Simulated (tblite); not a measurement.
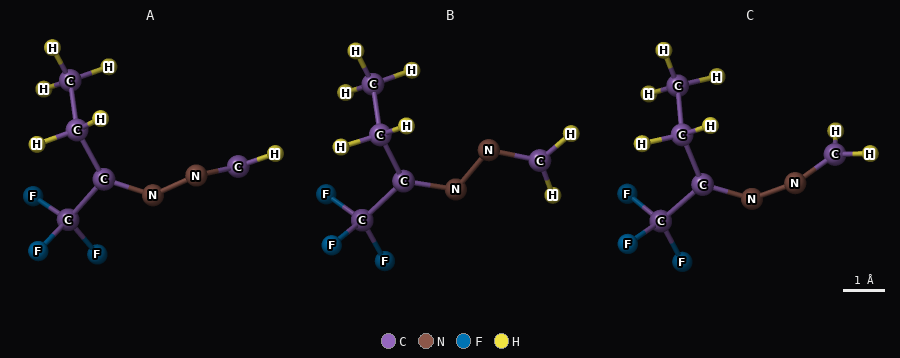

3 geometries from one relaxation of C5H7F3N2, in shuffled order. A ball-and-stick model, seen at a tilt.

Computed with tblite, GFN2-xTB geometry optimisation, gas phase. 

### Order the frames from highest to lowest energy.

B, A, C. They are steps 0, 36, 108, at +18.0 kcal/mol, +7.54 kcal/mol relative to the last. The atom that moves furthest after the best rigid fit is an H atom (1.66 Å). Largest moves by element: H 1.66 Å, N 0.83 Å, C 0.19 Å, F 0.10 Å. Some distances before and after: N–N 1.389 → 1.259 Å, C–N 1.304 → 1.258 Å, C–N 1.316 → 1.270 Å, C–F 1.361 → 1.334 Å. Among the angles between lasting bonds that change: C–N–N 109.9° → 134.1°, N–N–C 113.2° → 132.2°, N–C–C 119.4° → 116.2°. Among other motions, groups turn about N–N by about 75°. After 108 geometry steps the energy has fallen by 18.0 kcal/mol.

The GFN2-xTB geometry optimisation behind this (17 atoms in its input) took 0.59 s of wall time on one thread of Arm Neoverse V2, with a peak memory of 0.18 GiB. The host was shared with other jobs, which can slow a run.
